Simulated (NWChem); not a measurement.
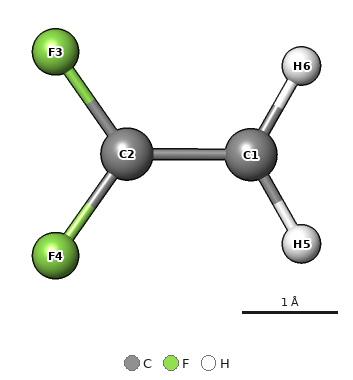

Fig. 1: The structure (ball-and-stick view, seen on its broad side; atoms are numbered from 1 in the order of the input). Bond lengths as drawn: C–C 1.31 Å, C–F 1.31 Å and C–H 1.08 Å.

C$_{2}$H$_{2}$F$_{2}$: single-point calculation

System: C$_{2}$H$_{2}$F$_{2}$.
Method: PBE0/def2-SVPD, RKS, dispersion D3(0) (NWChem 7.3.0).

### The input
```
start c2h2f2
memory stack 880 mb heap 220 mb global 1100 mb

geometry noautosym nocenter noautoz
 C     -0.122900     0.481650    -0.536680
 C      0.098000    -0.383950     0.427820
 F     -0.461900    -0.352950     1.615320
 F      0.912200    -1.411450     0.350720
 H      0.387200     0.371250    -1.480680
 H     -0.812600     1.295450    -0.376480
end

basis "ao basis" spherical bse
 * library def2-SVPD
end

dft
 xc pbe0
 mult 1
 disp vdw 3
 grid fine
 convergence energy 1e-08
 iterations 100
 mulliken
 print low
end

task dft
```

Run on 1 thread of Intel Xeon (Granite Rapids), 16 GiB of memory available, shared host.

Run as:
```bash
nwchem c2h2f2.nw > c2h2f2.out
```

### What the program printed
```
Northwest Computational Chemistry Package (NWChem) 7.3.0
             --------------------------------------------------------

           Job information
           ---------------

    nwchem branch   = 7.3.0
    use scalapack   = T
    input           = c2h2f2.nw
    prefix          = c2h2f2.
    data base       = ./c2h2f2.db
    status          = startup
    nproc           =        1

           Memory information
           ------------------

    heap     =     28835840 doubles =      220.0 Mbytes
    stack    =    115343357 doubles =      880.0 Mbytes
    global   =    144179200 doubles =     1100.0 Mbytes (distinct from heap & stack)
    total    =    288358397 doubles =     2200.0 Mbytes
    verify   = yes
    hardfail = no

           Directory information
           ---------------------

  0 permanent = .
  0 scratch   = .

                                NWChem Input Module
                                -------------------

 Scaling coordinates for geometry "geometry" by  1.889725989
 (inverse scale =  0.529177249)

                             Geometry "geometry" -> ""
                             -------------------------

 Output coordinates in angstroms (scale by  1.889725989 to convert to a.u.)

  No.       Tag          Charge          X              Y              Z
 ---- ---------------- ---------- -------------- -------------- --------------
    1 C                    6.0000    -0.12290000     0.48165000    -0.53668000
    2 C                    6.0000     0.09800000    -0.38395000     0.42782000
    3 F                    9.0000    -0.46190000    -0.35295000     1.61532000
    4 F                    9.0000     0.91220000    -1.41145000     0.35072000
    5 H                    1.0000     0.38720000     0.37125000    -1.48068000
    6 H                    1.0000    -0.81260000     1.29545000    -0.37648000

      Atomic Mass
      -----------

      C                 12.000000
      F                 18.998400
      H                  1.007825

 Effective nuclear repulsion energy (a.u.)     118.2532001925

            Nuclear Dipole moment (a.u.)
            ----------------------------
        X                 Y               Z
 ---------------- ---------------- ----------------
     6.5722780157   -25.7507291286    28.6936749996

            XYZ format geometry
            -------------------
     6
 geometry
 C                    -0.12290000     0.48165000    -0.53668000
 C                     0.09800000    -0.38395000     0.42782000
 F                    -0.46190000    -0.35295000     1.61532000
 F                     0.91220000    -1.41145000     0.35072000
 H                     0.38720000     0.37125000    -1.48068000
 H                    -0.81260000     1.29545000    -0.37648000

 ==============================================================================
                                internuclear distances
 ------------------------------------------------------------------------------
       center one      |      center two      | atomic units |  angstroms
 ------------------------------------------------------------------------------
    2 C                |   1 C                |     2.48434  |     1.31466
    3 F                |   2 C                |     2.48167  |     1.31324
    4 F                |   2 C                |     2.48168  |     1.31325
    5 H                |   1 C                |     2.03839  |     1.07867
    6 H                |   1 C                |     2.03847  |     1.07871
 ------------------------------------------------------------------------------
                         number of included internuclear distances:          5
 ==============================================================================

 ==============================================================================
                                 internuclear angles
 ------------------------------------------------------------------------------
        center 1       |       center 2       |       center 3       |  degrees
 ------------------------------------------------------------------------------
    2 C                |   1 C                |   5 H                |   119.68
    2 C                |   1 C                |   6 H                |   119.68
    5 H                |   1 C                |   6 H                |   120.63
    1 C                |   2 C                |   3 F                |   125.19
    1 C                |   2 C                |   4 F                |   125.19
    3 F                |   2 C                |   4 F                |   109.63
 ------------------------------------------------------------------------------
                            number of included internuclear angles:          6
 ==============================================================================

 Summary of "ao basis" -> "" (spherical)
 ------------------------------------------------------------------------------
       Tag                 Description            Shells   Functions and Types
 ---------------- ------------------------------  ------  ---------------------
 *                         def2-SVPD                  on all atoms

                                 NWChem DFT Module
                                 -----------------

                      Basis "ao basis" -> "ao basis" (spherical)
                      -----
  [basis functions not shown]

 Summary of "ao basis" -> "ao basis" (spherical)
 ------------------------------------------------------------------------------
       Tag                 Description            Shells   Functions and Types
 ---------------- ------------------------------  ------  ---------------------
 C                         def2-SVPD                 8       20   4s2p2d
 F                         def2-SVPD                 9       23   4s3p2d
 H                         def2-SVPD                 4        8   2s2p

  Caching 1-el integrals
   Time after variat. SCF:      0.2

     ---------------------------------------------
      Total Density - Mulliken Population Analysis
     ---------------------------------------------

    Atom       Charge   Shell Charges
 -----------   ------   -------------------------------------------------------
    1 C    6     6.55   1.99  0.98  0.31 -0.07  2.19  0.98  0.02  0.14
    2 C    6     4.34   1.99  0.87 -0.07 -0.06  1.40  0.09  0.11  0.02
    3 F    9     9.61   1.99  1.14  0.78  0.08  3.42  2.04  0.12  0.01  0.02
    4 F    9     9.61   1.99  1.14  0.78  0.08  3.42  2.04  0.12  0.01  0.02
    5 H    1     0.95   0.67  0.23  0.03  0.02
    6 H    1     0.95   0.67  0.23  0.03  0.02
   Time prior to 1st pass:      0.2

           Memory utilization after 1st SCF pass:
           Heap Space remaining (MW):        0.00                  54
          Stack Space remaining (MW):      115.34           115342652

   convergence    iter        energy       DeltaE   RMS-Dens  Diis-err    time
 ---------------- ----- ----------------- --------- --------- ---------  ------
 d= 0,ls=0.0,diis     1   -276.4909985049 -3.95D+02  1.55D-02  9.31D-01     1.2
 d= 0,ls=0.0,diis     2   -276.4285163120  6.25D-02  8.45D-03  1.69D+00     2.2
 d= 0,ls=0.0,diis     3   -276.5920307516 -1.64D-01  1.76D-03  1.41D-02     3.2
 d= 0,ls=0.0,diis     4   -276.5931069374 -1.08D-03  6.22D-04  7.50D-03     4.2
 d= 0,ls=0.0,diis     5   -276.5940276472 -9.21D-04  9.93D-05  3.79D-04     5.2
  Resetting Diis
 d= 0,ls=0.0,diis     6   -276.5940548761 -2.72D-05  3.65D-05  1.24D-05     6.2
 d= 0,ls=0.0,diis     7   -276.5940564198 -1.54D-06  7.84D-06  3.13D-07     7.2
 d= 0,ls=0.0,diis     8   -276.5940564241 -4.27D-09  4.32D-06  2.70D-07     8.2

         Total DFT energy =     -276.594056424096
      One electron energy =     -615.770966875255
           Coulomb energy =      253.083003883429
    Exchange-Corr. energy =      -32.158370181633
 Nuclear repulsion energy =      118.253200192523

    Dispersion correction =       -0.000923443161

 Numeric. integr. density =       31.999999872502

     Total iterative time =      8.1s

     ---------------------------------------------
      Total Density - Mulliken Population Analysis
     ---------------------------------------------

    Atom       Charge   Shell Charges
 -----------   ------   -------------------------------------------------------
    1 C    6     6.21   1.98  0.90  0.41 -0.05  2.14  0.69  0.02  0.12
    2 C    6     4.87   1.98  0.94 -0.21 -0.11  1.95  0.09  0.14  0.09
    3 F    9     9.47   1.99  1.14  0.80  0.12  3.34  1.90  0.14  0.01  0.02
    4 F    9     9.47   1.99  1.14  0.80  0.12  3.34  1.90  0.14  0.01  0.02
    5 H    1     0.99   0.75  0.22  0.03  0.00
    6 H    1     0.99   0.75  0.22  0.03  0.00

     -------------------------------------------
      Total Density - Lowdin Population Analysis
     -------------------------------------------

    Atom       Charge   Shell Charges
 -----------   ------   -------------------------------------------------------
    1 C    6     5.80   1.96  0.47  0.21  0.11  1.85  0.92  0.06  0.20
    2 C    6     5.99   1.96  0.43  0.16  0.09  1.65  0.70  0.29  0.72
    3 F    9     9.09   1.98  0.97  0.58  0.12  3.20  1.82  0.23  0.01  0.20
    4 F    9     9.09   1.98  0.97  0.58  0.12  3.20  1.82  0.23  0.01  0.20
    5 H    1     1.01   0.56  0.19  0.07  0.20
    6 H    1     1.01   0.56  0.19  0.07  0.20

 Task  times  cpu:        8.2s     wall:        8.2s
 Total times  cpu:        8.3s     wall:        8.3s
```

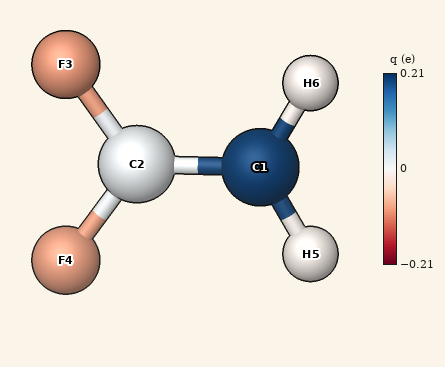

Fig. 2: Löwdin charges, as the colour of each atom (ball-and-stick view, seen at a tilt; atoms are numbered from 1 in the order of the input). By element: C +0.01 to +0.20, F −0.09 and H −0.01 e.

### Key numbers

| quantity | value |
| --- | --- |
| outcome | converged |
| total energy | −276.594056 hartree |
| dispersion energy | −0.000923 hartree |
| wall time | 9 s |
| peak memory | 0.12 GiB |
